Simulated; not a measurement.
Run report: GaNHF2, geometry relaxation

System: GaNHF2, multiplicity 2.
Method: r2SCAN/def2-SVP, UKS.

Figures and captions count atoms from 1; the log counts them from 0 in places.

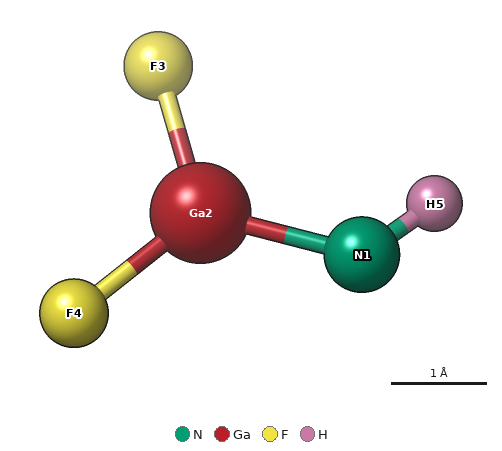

Fig. 1: The structure as given in the input (ball-and-stick view, seen at a tilt; atoms are numbered from 1 in the order of the input). Sticks mark near contacts.

**Summary**

| quantity | value |
| --- | --- |
| outcome | converged |
| total energy | −2179.346382 hartree |
| basis functions | 79 |
| largest force | 0.005 eV/Å |
| ⟨S²⟩ | 0.756 |
| SCF solution under orbital rotations | stable |
| dipole moment | 2.60 D |
| hardware | 1 thread of Arm Neoverse V2, 24 GiB of memory available, shared host |
| wall time | 1.8 min |
| peak memory | 0.2 GiB |

**Input**
```yaml
crystal:
  periodic: [false, false, false]
  atoms:
    - {symbol: "N", position_ang: [-0.297500, 0.963700, -0.172700]}
    - {symbol: Ga, position_ang: [0.284200, -0.715300, 0.042000]}
    - {symbol: F, position_ang: [1.685000, -1.101600, 0.997700]}
    - {symbol: F, position_ang: [-0.455300, -2.067700, -0.763400]}
    - {symbol: H, position_ang: [0.025100, 1.704800, 0.425700]}
basis:
  gaussian: {orbitals: def2-SVP}
magnetization: {spin_polarized: true, initial_magnetization: 1}
hamiltonian: {xc: {name: r2SCAN}}
relax: {}
```

Launched with:
```bash
dft run run.yaml --threads 1 --pin off --max-ram 3480MiB --events-out events.jsonl --progress --plain --runs-dir runs
```

**The program's output**
```
The last accepted step is kept in runs//last_step.txt (removed where the run ends without a failure and the disk answers)
Functional definition: r2SCAN
  name "r2SCAN"
  parameter k0 = 0.174
  parameter k1 = 0.065
  parameter a1 = 4.9479
  exchange = r2scan_x(k0 = k0, k1 = k1, a1 = a1)
  correlation = r2scan_c
881 factors; their error is unknown
mean field evaluation 1: about -59295.6846 eV, gradient 4.6e1 eV
mean field evaluation 2: about -59275.1411 eV, gradient 8.9e1 eV
mean field evaluation 4: about -59302.7698 eV, gradient 5.5e0 eV
mean field evaluation 8: about -59302.8468 eV, gradient 1.1e-1 eV
mean field evaluation 16: about -59302.8470 eV, gradient 1.4e-3 eV
mean field -59302.84697028 eV, -2179.3394292445 hartree, gradient 3.3e-5 eV, S^2 0.754504; 2 other end points of the search recorded, 0 dependent functions left out
the calculation of the forces begins
reference -59302.84698471 eV, -2179.3394297748 hartree; 29, 28 occupied and 50, 51 virtual orbitals, 881 factors
relax step   1: F+E_penalty+E_count = -59302.84697028 eV  Δ(F+E_penalty+E_count) = +0.000e0 eV  max|allowed force component| = 1.244e0 eV/Å  Δτ_max = 0.0000 Å  (60 SCF iters, accepted)
these checks for a lower state are left out or cut short: starts, cluster_reference, orbital_swaps, neighbouring_geometries, increment
881 factors; their error is unknown
mean field evaluation 32: about -59302.7700 eV, gradient 7.5e0 eV
mean field -59302.92902288 eV, -2179.3424446218 hartree, gradient 3.0e-5 eV, S^2 0.755392; 0 other end points of the search recorded, 0 dependent functions left out
the calculation of the forces begins
reference -59302.92903723 eV, -2179.3424451491 hartree; 29, 28 occupied and 50, 51 virtual orbitals, 881 factors
relax step   2: F+E_penalty+E_count = -59302.92902288 eV  Δ(F+E_penalty+E_count) = -8.205e-2 eV  max|allowed force component| = 6.568e-1 eV/Å  Δτ_max = 0.0977 Å  (47 SCF iters, accepted)
these checks for a lower state are left out or cut short: starts, cluster_reference, orbital_swaps, neighbouring_geometries, increment
881 factors; their error is unknown
mean field -59302.87429567 eV, -2179.3404334339 hartree, gradient 1.5e-5 eV, S^2 0.755984; 0 other end points of the search recorded, 0 dependent functions left out
the calculation of the forces begins
reference -59302.87430983 eV, -2179.3404339542 hartree; 29, 28 occupied and 50, 51 virtual orbitals, 881 factors
relax step   3: F+E_penalty+E_count = -59302.87429567 eV  Δ(F+E_penalty+E_count) = +5.473e-2 eV  max|allowed force component| = 2.097e0 eV/Å  Δτ_max = 0.1859 Å  (45 SCF iters, rejected (line search))
these checks for a lower state are left out or cut short: starts, cluster_reference, orbital_swaps, neighbouring_geometries, increment
881 factors; their error is unknown
mean field -59302.97578866 eV, -2179.3441632326 hartree, gradient 2.6e-5 eV, S^2 0.755691; 0 other end points of the search recorded, 0 dependent functions left out
the calculation of the forces begins
reference -59302.97580296 eV, -2179.3441637581 hartree; 29, 28 occupied and 50, 51 virtual orbitals, 881 factors
relax step   4: F+E_penalty+E_count = -59302.97578866 eV  Δ(F+E_penalty+E_count) = -4.677e-2 eV  max|allowed force component| = 4.728e-1 eV/Å  Δτ_max = 0.0929 Å  (43 SCF iters, accepted)
these checks for a lower state are left out or cut short: starts, cluster_reference, orbital_swaps, neighbouring_geometries, increment
881 factors; their error is unknown
mean field evaluation 64: about -59303.0071 eV, gradient 2.1e-5 eV
mean field -59303.00708050 eV, -2179.3453131866 hartree, gradient 2.1e-5 eV, S^2 0.755886; 0 other end points of the search recorded, 0 dependent functions left out
the calculation of the forces begins
reference -59303.00709475 eV, -2179.3453137100 hartree; 29, 28 occupied and 50, 51 virtual orbitals, 881 factors
relax step   5: F+E_penalty+E_count = -59303.00708050 eV  Δ(F+E_penalty+E_count) = -3.129e-2 eV  max|allowed force component| = 2.398e-1 eV/Å  Δτ_max = 0.0998 Å  (42 SCF iters, accepted)
these checks for a lower state are left out or cut short: starts, cluster_reference, orbital_swaps, neighbouring_geometries, increment
881 factors; their error is unknown
mean field -59303.02790559 eV, -2179.3460784944 hartree, gradient 1.8e-5 eV, S^2 0.756128; 0 other end points of the search recorded, 0 dependent functions left out
the calculation of the forces begins
reference -59303.02791983 eV, -2179.3460790176 hartree; 29, 28 occupied and 50, 51 virtual orbitals, 881 factors
relax step   6: F+E_penalty+E_count = -59303.02790559 eV  Δ(F+E_penalty+E_count) = -2.083e-2 eV  max|allowed force component| = 2.213e-1 eV/Å  Δτ_max = 0.1500 Å  (43 SCF iters, accepted)
these checks for a lower state are left out or cut short: starts, cluster_reference, orbital_swaps, neighbouring_geometries, increment
881 factors; their error is unknown
mean field -59303.03495512 eV, -2179.3463375599 hartree, gradient 2.0e-5 eV, S^2 0.756131; 0 other end points of the search recorded, 0 dependent functions left out
the calculation of the forces begins
reference -59303.03496938 eV, -2179.3463380838 hartree; 29, 28 occupied and 50, 51 virtual orbitals, 881 factors
relax step   7: F+E_penalty+E_count = -59303.03495512 eV  Δ(F+E_penalty+E_count) = -7.050e-3 eV  max|allowed force component| = 4.022e-2 eV/Å  Δτ_max = 0.1170 Å  (44 SCF iters, accepted)
these checks for a lower state are left out or cut short: starts, cluster_reference, orbital_swaps, neighbouring_geometries, increment
881 factors; their error is unknown
mean field -59303.03546642 eV, -2179.3463563496 hartree, gradient 1.8e-5 eV, S^2 0.756281; 0 other end points of the search recorded, 0 dependent functions left out
the calculation of the forces begins
reference -59303.03548068 eV, -2179.3463568737 hartree; 29, 28 occupied and 50, 51 virtual orbitals, 881 factors
relax step   8: F+E_penalty+E_count = -59303.03546642 eV  Δ(F+E_penalty+E_count) = -5.113e-4 eV  max|allowed force component| = 6.558e-2 eV/Å  Δτ_max = 0.0404 Å  (39 SCF iters, accepted)
these checks for a lower state are left out or cut short: starts, cluster_reference, orbital_swaps, neighbouring_geometries, increment
881 factors; their error is unknown
mean field -59303.03549079 eV, -2179.3463572453 hartree, gradient 2.5e-5 eV, S^2 0.756304; 0 other end points of the search recorded, 0 dependent functions left out
the calculation of the forces begins
reference -59303.03550505 eV, -2179.3463577694 hartree; 29, 28 occupied and 50, 51 virtual orbitals, 881 factors
relax step   9: F+E_penalty+E_count = -59303.03549079 eV  Δ(F+E_penalty+E_count) = -2.437e-5 eV  max|allowed force component| = 1.326e-1 eV/Å  Δτ_max = 0.0073 Å  (40 SCF iters, accepted)
these checks for a lower state are left out or cut short: starts, cluster_reference, orbital_swaps, neighbouring_geometries, increment
881 factors; their error is unknown
mean field evaluation 96: about -59303.0827 eV, gradient 8.2e-1 eV
mean field -59303.03606895 eV, -2179.3463784923 hartree, gradient 1.7e-5 eV, S^2 0.756221; 0 other end points of the search recorded, 0 dependent functions left out
the calculation of the forces begins
reference -59303.03608321 eV, -2179.3463790165 hartree; 29, 28 occupied and 50, 51 virtual orbitals, 881 factors
relax step  10: F+E_penalty+E_count = -59303.03606895 eV  Δ(F+E_penalty+E_count) = -5.782e-4 eV  max|allowed force component| = 1.942e-2 eV/Å  Δτ_max = 0.0120 Å  (38 SCF iters, accepted)
these checks for a lower state are left out or cut short: starts, cluster_reference, orbital_swaps, neighbouring_geometries, increment
881 factors; their error is unknown
mean field -59303.03603801 eV, -2179.3463773554 hartree, gradient 1.4e-5 eV, S^2 0.756274; 0 other end points of the search recorded, 0 dependent functions left out
the calculation of the forces begins
reference -59303.03605228 eV, -2179.3463778796 hartree; 29, 28 occupied and 50, 51 virtual orbitals, 881 factors
relax step  11: F+E_penalty+E_count = -59303.03603801 eV  Δ(F+E_penalty+E_count) = +3.094e-5 eV  max|allowed force component| = 2.834e-2 eV/Å  Δτ_max = 0.0091 Å  (41 SCF iters, rejected (line search))
these checks for a lower state are left out or cut short: starts, cluster_reference, orbital_swaps, neighbouring_geometries, increment
881 factors; their error is unknown
mean field -59303.03614259 eV, -2179.3463811986 hartree, gradient 1.4e-5 eV, S^2 0.756251; 0 other end points of the search recorded, 0 dependent functions left out
the calculation of the forces begins
reference -59303.03615686 eV, -2179.3463817228 hartree; 29, 28 occupied and 50, 51 virtual orbitals, 881 factors
relax step  12: F+E_penalty+E_count = -59303.03614259 eV  Δ(F+E_penalty+E_count) = -7.364e-5 eV  max|allowed force component| = 4.437e-3 eV/Å  Δτ_max = 0.0044 Å  (42 SCF iters, accepted)
881 factors; their error is unknown
mean field evaluation 128: about -59303.0361 eV, gradient 1.5e-2 eV
```

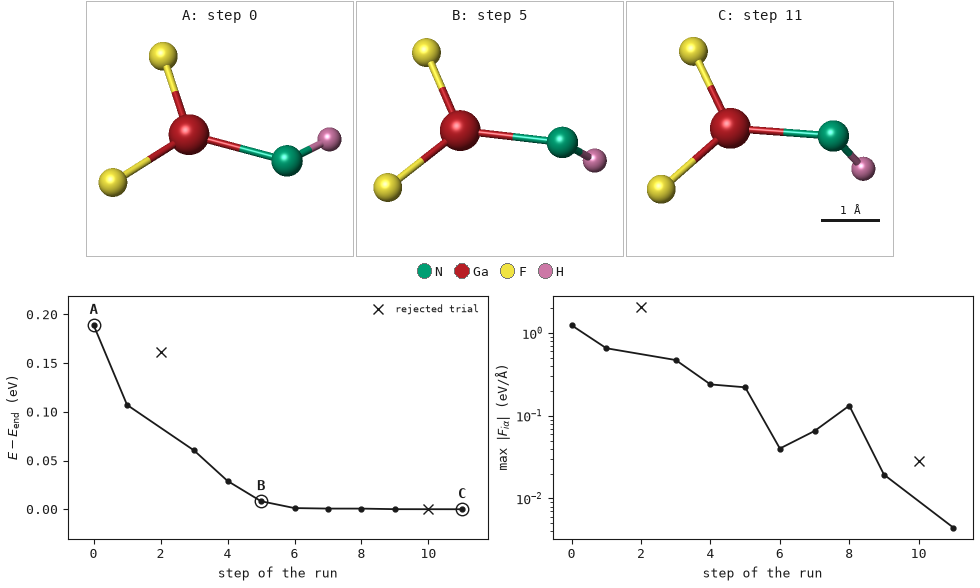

Fig. 2: Frames of the relaxation (ball-and-stick view, seen at a tilt) above the curves, on which the letters mark them (the first geometry is step 0 here and step 1 in the log).

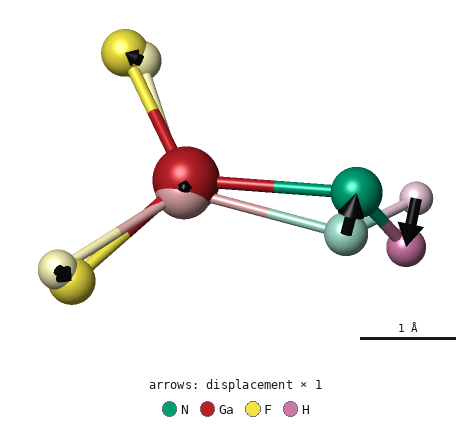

Fig. 3: Start (faint) and end (solid) with the displacements as black arrows, at true length (ball-and-stick view, seen at a tilt). The two geometries are laid on each other by the best rigid fit. The largest move after the best rigid fit is that of H5, 0.52 Å. Largest moves by element: H 0.52 Å, N 0.46 Å, F 0.22 Å, Ga 0.12 Å. Among the contacts that change: N1–Ga2 1.790 → 1.850 Å, N1–H5 1.006 → 1.033 Å. Among the angles that change: Ga2–N1–H5 121.0° → 111.9°. After 11 geometry steps the energy has fallen by 0.189 eV. The largest force component goes from 1.2 to 0.0044 eV/Å. The line search rejected the trial steps at points 2, 10 (counted from 0) and went back. (Atoms are counted from 1 in the order of the input.)

```
mean field -59303.03614259 eV, -2179.3463811986 hartree, gradient 1.4e-5 eV, S^2 0.756251; 3 other end points of the search recorded, 0 dependent functions left out
the calculation of the forces begins
reference -59303.03615686 eV, -2179.3463817228 hartree; 29, 28 occupied and 50, 51 virtual orbitals, 881 factors
Total energy: -59303.03615686 eV, -2179.3463817228 hartree
Atom 0 at     0.113447     1.107065    -0.289495 Å, force     0.001064    -0.004210    -0.000195 eV/Å
Atom 1 at     0.392516    -0.684990     0.077141 Å, force    -0.002553     0.004437     0.000389 eV/Å
Atom 2 at     1.805230    -1.256689     0.919062 Å, force     0.002303     0.000569     0.000885 eV/Å
Atom 3 at    -0.597568    -1.943085    -0.607322 Å, force    -0.001091     0.000669    -0.001235 eV/Å
Atom 4 at    -0.472124     1.561599     0.429913 Å, force     0.000277    -0.001465     0.000156 eV/Å
Dipole moment:    -0.257176     0.424729     0.214446 e Å
```

**Trajectory as extended XYZ (Å, eV, eV/Å), 12 frames, from step=1 to step=12**
```
5
Properties=species:S:1:pos:R:3:forces:R:3 step=1 energy=-59302.84697
N    -0.2975    0.9637   -0.1727   -0.9561   0.6151  -1.2443
Ga    0.2842   -0.7153    0.0420    0.3037  -1.0209   0.2973
F     1.6850   -1.1016    0.9977    0.2169  -0.1803   0.0481
F    -0.4553   -2.0677   -0.7634    0.0461   0.0974   0.0697
H     0.0251    1.7048    0.4257    0.3894   0.4888   0.8292
5
Properties=species:S:1:pos:R:3:forces:R:3 step=2 energy=-59302.92902
N    -0.2511    0.9931   -0.2535   -0.1319   0.6568  -0.2178
Ga    0.2454   -0.7255    0.1159    0.4023  -0.4131  -0.0579
F     1.7173   -1.1299    0.9681   -0.0980  -0.0229   0.0205
F    -0.4466   -2.0578   -0.7618   -0.0794   0.0158   0.1582
H    -0.0235    1.7041    0.4607   -0.0930  -0.2366   0.0970
5
Properties=species:S:1:pos:R:3:forces:R:3 step=3 energy=-59302.87430 accepted=F
N    -0.1432    1.0598   -0.3721    0.0573   1.3072   2.0621
Ga    0.3381   -0.7017    0.0299    0.0544  -0.3601   0.1620
F     1.7410   -1.1814    0.9830   -0.3803   0.1788  -0.3182
F    -0.5195   -2.0632   -0.6746    0.2301   0.4000   0.1914
H    -0.1749    1.6704    0.5630    0.0385  -1.5259  -2.0973
5
Properties=species:S:1:pos:R:3:forces:R:3 step=4 energy=-59302.97579
N    -0.1753    1.0224   -0.2987    0.0150   0.4728   0.0678
Ga    0.2767   -0.7211    0.0842    0.1759  -0.1800  -0.0328
F     1.7258   -1.1369    0.9671   -0.0704  -0.0201  -0.0163
F    -0.4837   -2.0613   -0.7257   -0.0184   0.0674   0.1271
H    -0.1019    1.6808    0.5025   -0.1021  -0.3402  -0.1458
5
Properties=species:S:1:pos:R:3:forces:R:3 step=5 energy=-59303.00708
N    -0.0940    1.0510   -0.3272    0.0248   0.2398   0.1239
Ga    0.3102   -0.7111    0.0607    0.0317  -0.0517  -0.0104
F     1.7368   -1.1528    0.9627   -0.0157  -0.0235  -0.0174
F    -0.5193   -2.0459   -0.6879    0.0061   0.0607   0.0714
H    -0.1922    1.6427    0.5209   -0.0468  -0.2253  -0.1674
5
Properties=species:S:1:pos:R:3:forces:R:3 step=6 energy=-59303.02791
N     0.0102    1.0855   -0.3386   -0.0316   0.1043   0.2213
Ga    0.3528   -0.6897    0.0645    0.0654  -0.0566  -0.0316
F     1.7660   -1.2103    0.9445   -0.0330   0.0340  -0.0157
F    -0.5549   -1.9959   -0.6408   -0.0297   0.0110   0.0178
H    -0.3327    1.5944    0.4996    0.0289  -0.0928  -0.1918
5
Properties=species:S:1:pos:R:3:forces:R:3 step=7 energy=-59303.03496
N     0.0904    1.1065   -0.3094    0.0256  -0.0191  -0.0143
Ga    0.3879   -0.6826    0.0596   -0.0091  -0.0402   0.0366
F     1.7896   -1.2389    0.9317    0.0019   0.0074  -0.0220
F    -0.5915   -1.9570   -0.6103    0.0093   0.0152  -0.0091
H    -0.4349    1.5560    0.4577   -0.0277   0.0367   0.0088
5
Properties=species:S:1:pos:R:3:forces:R:3 step=8 energy=-59303.03547
N     0.1146    1.1080   -0.2945   -0.0245  -0.0220   0.0447
Ga    0.3855   -0.6842    0.0835    0.0447  -0.0046  -0.0656
F     1.8040   -1.2520    0.9182   -0.0037  -0.0055   0.0207
F    -0.5957   -1.9436   -0.6109   -0.0142  -0.0030   0.0145
H    -0.4668    1.5557    0.4330   -0.0023   0.0351  -0.0143
5
Properties=species:S:1:pos:R:3:forces:R:3 step=9 energy=-59303.03549
N     0.1084    1.1101   -0.2947    0.0579  -0.1326  -0.0294
Ga    0.3862   -0.6848    0.0820    0.0287   0.0408  -0.0544
F     1.8032   -1.2559    0.9188   -0.0197   0.0140   0.0045
F    -0.5926   -1.9478   -0.6106   -0.0068   0.0157   0.0143
H    -0.4637    1.5623    0.4338   -0.0602   0.0622   0.0650
5
Properties=species:S:1:pos:R:3:forces:R:3 step=10 energy=-59303.03607
N     0.1156    1.1072   -0.2891    0.0030   0.0047  -0.0111
Ga    0.3948   -0.6852    0.0737   -0.0106   0.0048   0.0194
F     1.8054   -1.2543    0.9208    0.0046  -0.0066  -0.0053
F    -0.6008   -1.9412   -0.6063    0.0048  -0.0053  -0.0059
H    -0.4734    1.5574    0.4302   -0.0019   0.0024   0.0029
5
Properties=species:S:1:pos:R:3:forces:R:3 step=11 energy=-59303.03604 accepted=F
N     0.1135    1.1069   -0.2906   -0.0108  -0.0018   0.0179
Ga    0.3897   -0.6845    0.0811    0.0157  -0.0253  -0.0283
F     1.8058   -1.2565    0.9179   -0.0119   0.0052   0.0032
F    -0.5965   -1.9437   -0.6090    0.0046   0.0159   0.0143
H    -0.4710    1.5617    0.4299    0.0024   0.0061  -0.0071
5
Properties=species:S:1:pos:R:3:forces:R:3 step=12 energy=-59303.03614
N     0.1134    1.1071   -0.2895    0.0011  -0.0042  -0.0002
Ga    0.3925   -0.6850    0.0771   -0.0026   0.0044   0.0004
F     1.8052   -1.2567    0.9191    0.0023   0.0006   0.0009
F    -0.5976   -1.9431   -0.6073   -0.0011   0.0007  -0.0012
H    -0.4721    1.5616    0.4299    0.0003  -0.0015   0.0002
```

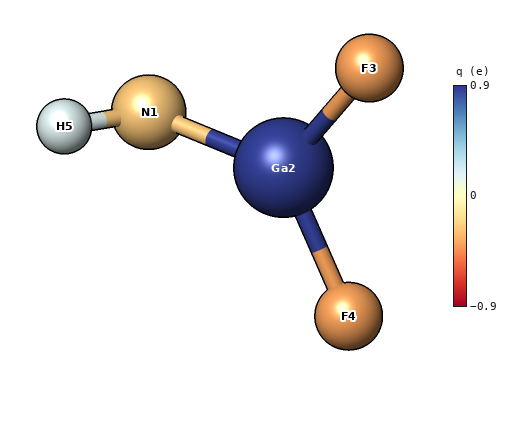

Fig. 4: Mulliken charges, as the colour of each atom (ball-and-stick view, seen at a tilt; atoms are numbered from 1 in the order of the input). By element: N −0.26, Ga +0.86, F −0.38 and H +0.16 e.
